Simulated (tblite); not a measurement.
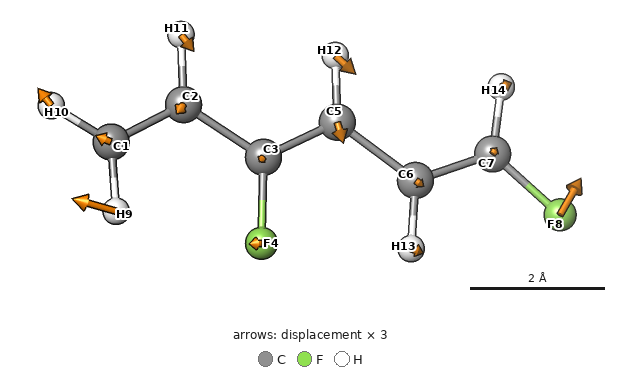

This is a relaxation of C$_{6}$H$_{6}$F$_{2}$. The starting structure is drawn; orange arrows show the displacements, magnified 3 times. The two geometries are superimposed by the best rigid fit.

Style: ball-and-stick. Shown at a tilt.

Theory: GFN2-xTB geometry optimisation, gas phase (tblite 0.8.0). 

### Describe the change and its energy.

The energy falls by 8.14 kcal/mol in 40 geometry steps. The largest moves after the best rigid fit, 0.24 Å, are those of F8 and H9. By element the largest moves are H 0.24 Å, F 0.24 Å, C 0.12 Å. Among the contacts that change: C5–C6 1.467 → 1.434 Å, C2–H11 1.107 → 1.080 Å, C7–F8 1.367 → 1.340 Å, C1–H9 1.096 → 1.077 Å. Bond angles that change, for instance: F8–C7–H14 122.3° → 112.2°, C3–C2–H11 122.1° → 114.8°, C3–C5–C6 116.8° → 124.0°. The run took 0.21 s on 1 thread of Arm Neoverse V1, with other jobs on the host.
